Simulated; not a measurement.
Nudged elastic band of C₂H₃ClO

C₂H₃ClO, SMILES O=CCCl, computed with RKS PBE0/STO-3G.

One setting was made poor on purpose. It belongs to a series of runs on one base structure; here: band between the two ends. Figures and captions count atoms from 1; the log counts them from 0 in places.

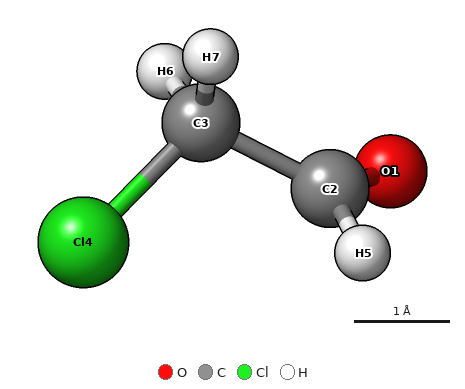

**Figure 1.** The structure as given in the input (ball-and-stick view, seen at a tilt; atoms are numbered from 1 in the order of the input). Bond lengths as drawn: C–C 1.56 Å, C–Cl 1.83 Å, C–H 1.10 to 1.12 Å and C–O 1.24 Å.

Summary:

```json
{"quantity": "outcome", "value": "converged"}
{"quantity": "highest image above the start", "value": "0.023 eV"}
{"quantity": "highest image above the end", "value": "0.023 eV"}
{"quantity": "hardware", "value": "1 thread of Arm Neoverse V2, 24 GiB of memory available, shared host"}
{"quantity": "wall time", "value": "7.6 s"}
{"quantity": "peak memory", "value": "0.086 GiB"}
```

Remarks:

A deliberately poor setting: few images. Whether the highest image is a saddle point, and of what order, was not checked.

The input:
```yaml
crystal:
  periodic: [false, false, false]
  atoms:
    - { symbol: O, position_ang: [-1.302473, 1.301207, -0.631129] }
    - { symbol: C, position_ang: [-0.206746, 0.719177, -0.552165] }
    - { symbol: C, position_ang: [0.095562, -0.397307, 0.489197] }
    - { symbol: Cl, position_ang: [0.759561, -1.872023, -0.365489] }
    - { symbol: H, position_ang: [0.664414, 0.938707, -1.223526] }
    - { symbol: H, position_ang: [-0.817393, -0.693639, 1.032164] }
    - { symbol: H, position_ang: [0.868275, -0.064123, 1.205149] }
basis:
  gaussian: { orbitals: STO-3G }
hamiltonian:
  xc: pbe0
neb:
  order_check: false
  images: 1
  f_tol: 0.03
  max_iterations: 60
  initial_path: idpp
  climbing: true
  final_atoms:
    - { symbol: O, position_ang: [-0.21149719, 1.91523747, -0.28272981] }
    - { symbol: C, position_ang: [-0.23496106, 0.70396451, -0.56114169] }
    - { symbol: C, position_ang: [0.05907835, -0.41778941, 0.47727902] }
    - { symbol: Cl, position_ang: [1.32531714, -1.55857593, -0.18713195] }
    - { symbol: H, position_ang: [-0.46462045, 0.30432903, -1.58355667] }
    - { symbol: H, position_ang: [-0.84791899, -1.01946187, 0.66760241] }
    - { symbol: H, position_ang: [0.43580221, 0.00429518, 1.4238797] }
```

Launch command:
```bash
dft run input.yaml --threads 1 --pin off --max-ram 2048MiB --backend cpu --events-out ev --progress --plain --runs-dir out
```

Output:
```
Engine: dft, aarch64-unknown-linux-gnu
Functional definition: PBE0
  parameter a = 0.25
  parameter kappa = 0.804
  parameter beta = 0.06672455060314922
  exchange = (1 - a)*pbe_x(kappa = kappa, mu = beta*pi^2/3) + a*exact_x
  correlation = pbe_c(beta = beta)
387 factors; integrals over basis functions are off by at most 1.2e-5 eV
mean field evaluation 1: about -16490.5280 eV, gradient 3.1e1 eV
mean field evaluation 2: about -16481.5695 eV, gradient 7.0e1 eV
mean field evaluation 4: about -16493.4659 eV, gradient 2.5e0 eV
mean field evaluation 8: about -16493.4497 eV, gradient 5.0e-2 eV
mean field -16493.44966735 eV, -606.1230956133 hartree, gradient 6.0e-5 eV, S^2 0.000000; 0 other end points of the search recorded, 0 dependent functions left out
the calculation of the forces begins
reference -16493.44968052 eV, -606.1230960974 hartree; 20, 20 occupied and 7, 7 virtual orbitals, 387 factors
387 factors; integrals over basis functions are off by at most 3.6e-5 eV
mean field evaluation 16: about -16493.4232 eV, gradient 4.1e0 eV
mean field -16493.44967641 eV, -606.1230959465 hartree, gradient 5.9e-5 eV, S^2 0.000000; 0 other end points of the search recorded, 0 dependent functions left out
the calculation of the forces begins
reference -16493.44968956 eV, -606.1230964295 hartree; 20, 20 occupied and 7, 7 virtual orbitals, 387 factors
NEB end point (image 0): max|allowed force component| = 7.229e-3 eV/Å (the criterion of neb.relax_end_points is 1.000e-2)
NEB end point (image 2): max|allowed force component| = 9.115e-3 eV/Å (the criterion of neb.relax_end_points is 1.000e-2)
387 factors; integrals over basis functions are off by at most 1.1e-5 eV
mean field evaluation 32: about -16493.3556 eV, gradient 9.0e-2 eV
mean field -16493.32076530 eV, -606.1183585505 hartree, gradient 6.6e-5 eV, S^2 0.000000; 0 other end points of the search recorded, 0 dependent functions left out
the calculation of the forces begins
reference -16493.32077842 eV, -606.1183590327 hartree; 20, 20 occupied and 7, 7 virtual orbitals, 387 factors
NEB iter   1: max|band force component| = 1.439e0 eV/Å  barrier→ = 0.1289 eV  barrier← = 0.1289 eV  Δτ_max = 0.0529 Å  (63 SCF iters)
these checks for a lower state are left out or cut short: starts, cluster_reference, orbital_swaps, neighbouring_geometries, increment
387 factors; integrals over basis functions are off by at most 1.1e-5 eV
mean field -16493.41336488 eV, -606.1217615224 hartree, gradient 7.0e-6 eV, S^2 0.000000; 0 other end points of the search recorded, 0 dependent functions left out
the calculation of the forces begins
reference -16493.41337796 eV, -606.1217620029 hartree; 20, 20 occupied and 7, 7 virtual orbitals, 387 factors
NEB iter   2: max|band force component| = 5.738e-1 eV/Å  barrier→ = 0.0363 eV  barrier← = 0.0363 eV  Δτ_max = 0.0444 Å  (26 SCF iters)
these checks for a lower state are left out or cut short: starts, cluster_reference, orbital_swaps, neighbouring_geometries, increment
387 factors; integrals over basis functions are off by at most 1.2e-5 eV
mean field -16493.42486144 eV, -606.1221840130 hartree, gradient 6.9e-6 eV, S^2 0.000000; 0 other end points of the search recorded, 0 dependent functions left out
the calculation of the forces begins
reference -16493.42487445 eV, -606.1221844913 hartree; 20, 20 occupied and 7, 7 virtual orbitals, 387 factors
NEB iter   3: max|band force component| = 2.117e-1 eV/Å  barrier→ = 0.0248 eV  barrier← = 0.0248 eV  CI = image 1  Δτ_max = 0.0156 Å  (26 SCF iters)
these checks for a lower state are left out or cut short: starts, cluster_reference, orbital_swaps, neighbouring_geometries, increment
387 factors; integrals over basis functions are off by at most 1.2e-5 eV
mean field -16493.42533335 eV, -606.1222013554 hartree, gradient 6.8e-6 eV, S^2 0.000000; 0 other end points of the search recorded, 0 dependent functions left out
the calculation of the forces begins
reference -16493.42534639 eV, -606.1222018347 hartree; 20, 20 occupied and 7, 7 virtual orbitals, 387 factors
NEB iter   4: max|band force component| = 1.604e-1 eV/Å  barrier→ = 0.0243 eV  barrier← = 0.0243 eV  CI = image 1  Δτ_max = 0.0247 Å  (27 SCF iters)
these checks for a lower state are left out or cut short: starts, cluster_reference, orbital_swaps, neighbouring_geometries, increment
387 factors; integrals over basis functions are off by at most 1.2e-5 eV
mean field evaluation 64: about -16493.4254 eV, gradient 1.2e-4 eV
mean field -16493.42541407 eV, -606.1222043217 hartree, gradient 7.0e-6 eV, S^2 0.000000; 0 other end points of the search recorded, 0 dependent functions left out
the calculation of the forces begins
reference -16493.42542710 eV, -606.1222048005 hartree; 20, 20 occupied and 7, 7 virtual orbitals, 387 factors
NEB iter   5: max|band force component| = 1.843e-1 eV/Å  barrier→ = 0.0243 eV  barrier← = 0.0243 eV  CI = image 1  Δτ_max = 0.0123 Å  (27 SCF iters)
these checks for a lower state are left out or cut short: starts, cluster_reference, orbital_swaps, neighbouring_geometries, increment
387 factors; integrals over basis functions are off by at most 1.2e-5 eV
mean field -16493.42643089 eV, -606.1222416891 hartree, gradient 6.8e-6 eV, S^2 0.000000; 0 other end points of the search recorded, 0 dependent functions left out
the calculation of the forces begins
reference -16493.42644392 eV, -606.1222421680 hartree; 20, 20 occupied and 7, 7 virtual orbitals, 387 factors
387 factors; integrals over basis functions are off by at most 1.2e-5 eV
mean field -16493.42643089 eV, -606.1222416891 hartree, gradient 6.8e-6 eV, S^2 0.000000; 1 other end points of the search recorded, 0 dependent functions left out
the calculation of the forces begins
reference -16493.42644392 eV, -606.1222421680 hartree; 20, 20 occupied and 7, 7 virtual orbitals, 387 factors
NEB iter   6: max|band force component| = 6.071e-3 eV/Å  barrier→ = 0.0232 eV  barrier← = 0.0232 eV  CI = image 1  Δτ_max = 0.0000 Å  (50 SCF iters)
```

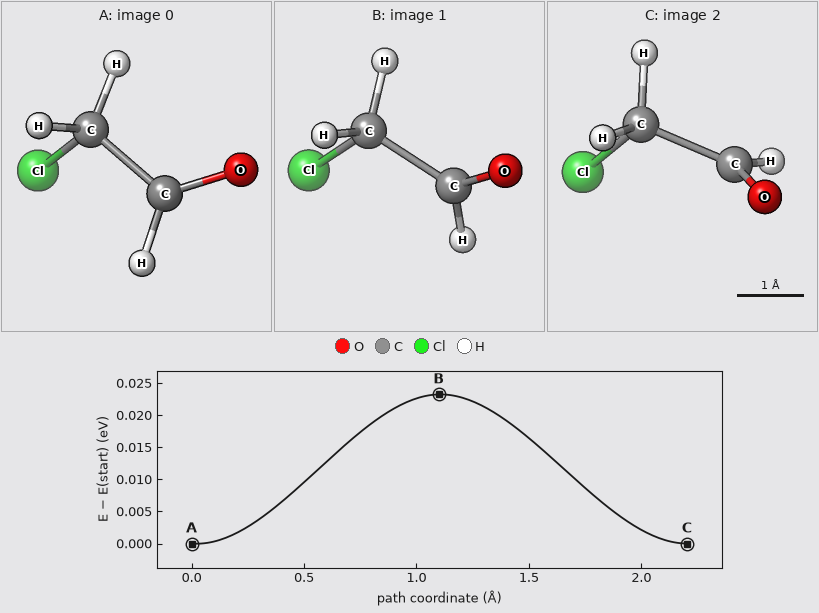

**Figure 2.** Images of the last band (counted from 0; ball-and-stick, seen at a tilt) above the energy along the path; the line is a cubic interpolation that uses the forces. The highest image is number 1, 0.023 eV above the start and 0.023 eV above the end (the climbing image); start and end have the same energy. The path is 2.20 Å long. The band converged in 6 iterations.

```
Total energy: -16493.42644392 eV, -606.1222421680 hartree
Atom 0 at    -1.002116     1.654680    -0.326205 Å, force     0.003191    -0.006234     0.000871 eV/Å
Atom 1 at    -0.244069     0.702799    -0.573295 Å, force    -0.003442     0.006082    -0.001593 eV/Å
Atom 2 at     0.084172    -0.411076     0.476021 Å, force    -0.000103    -0.000813     0.000635 eV/Å
Atom 3 at     1.217006    -1.654653    -0.225823 Å, force    -0.002193     0.002899     0.000327 eV/Å
Atom 4 at     0.273514     0.547821    -1.556936 Å, force     0.001793    -0.001292    -0.000990 eV/Å
Atom 5 at    -0.837088    -0.932139     0.792770 Å, force     0.000476     0.000303     0.000555 eV/Å
Atom 6 at     0.569781     0.024566     1.367669 Å, force     0.000278    -0.000945     0.000193 eV/Å
Dipole moment:    -0.108357     0.084846     0.129662 e Å
this run last wrote the band of iteration 6 to [file]
```

The last band as extended XYZ (Å, eV, eV/Å):
```
7
Properties=species:S:1:pos:R:3:forces:R:3 image=0 energy=-16493.44967
O    -1.3025    1.3012   -0.6311    0.0030  -0.0007   0.0006
C    -0.2067    0.7192   -0.5522   -0.0021   0.0072  -0.0024
C     0.0956   -0.3973    0.4892   -0.0043  -0.0036   0.0018
Cl    0.7596   -1.8720   -0.3655    0.0015   0.0008   0.0036
H     0.6644    0.9387   -1.2235   -0.0019  -0.0015   0.0006
H    -0.8174   -0.6936    1.0322   -0.0001  -0.0015  -0.0024
H     0.8683   -0.0641    1.2051    0.0038  -0.0006  -0.0019
7
Properties=species:S:1:pos:R:3:forces:R:3 image=1 energy=-16493.42643
O    -1.0021    1.6547   -0.3262    0.0032  -0.0062   0.0009
C    -0.2441    0.7028   -0.5733   -0.0034   0.0061  -0.0016
C     0.0842   -0.4111    0.4760   -0.0001  -0.0008   0.0006
Cl    1.2170   -1.6547   -0.2258   -0.0022   0.0029   0.0003
H     0.2735    0.5478   -1.5569    0.0018  -0.0013  -0.0010
H    -0.8371   -0.9321    0.7928    0.0005   0.0003   0.0006
H     0.5698    0.0246    1.3677    0.0003  -0.0009   0.0002
7
Properties=species:S:1:pos:R:3:forces:R:3 image=2 energy=-16493.44968
O    -0.4141    1.8775   -0.3064   -0.0034   0.0070   0.0007
C    -0.2812    0.6719   -0.5789    0.0091  -0.0064  -0.0028
C     0.0761   -0.4100    0.4817   -0.0004  -0.0055   0.0016
Cl    1.5032   -1.3965   -0.0982   -0.0045   0.0046   0.0005
H    -0.4006    0.2500   -1.6111   -0.0021   0.0003   0.0006
H    -0.7656   -1.1123    0.6200    0.0007   0.0003   0.0003
H     0.3434    0.0514    1.4471    0.0007  -0.0003  -0.0009
```
